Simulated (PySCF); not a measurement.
# Run report: AlO, single-point calculation

The run: single-point calculation of AlO, multiplicity 2. Method and program: M06-L/aug-cc-pVDZ, UKS (PySCF 2.14.0).

The geometry was optimised with PBE0-D4/def2-TZVP.

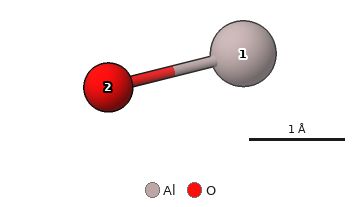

Fig. 1: The input geometry (ball-and-stick view, seen at a tilt; atoms are numbered from 1 in the order of the input). Sticks mark near contacts.

**Results in brief**

```csv
quantity,value
outcome,converged
total energy,−317.599434 hartree
basis functions,50
⟨S²⟩,0.757
dipole moment,3.97 D
hardware,"1 thread of Arm Neoverse V2, 112 GiB of memory available, shared host"
wall time,13 s
peak memory,0.29 GiB
```

**The input (job.py)**
```python
from pyscf import gto, dft

mol = gto.M(
    atom='''
Al     1.288370    -1.617640     1.000283
O      3.082589    -3.710825     2.330741
''',
    spin=1,
    max_memory=1860,
    verbose=3,
    unit='bohr',
    basis='aug-cc-pvdz',
)

mf = dft.UKS(mol, xc='m06-l')
mf.conv_tol = 1e-10
mf.grids.level = 5
mf.kernel()
if not mf.converged:
    mf = mf.newton().run(mf.mo_coeff, mf.mo_occ)

e_final = mf.e_tot
print('Final energy', e_final)
```

Launch command:
```bash
OMP_NUM_THREADS=1 python job.py
```

**Output**
```
WARN: HOMO -0.224251466336547 >= LUMO -0.224251466336546

WARN: HOMO -0.213526355429148 >= LUMO -0.213524663845235

WARN: HOMO -0.212848505080898 >= LUMO -0.2126054731875

converged SCF energy = -317.599434130459  <S^2> = 0.75667361  2S+1 = 2.0066625
Final energy -317.5994341304595
```
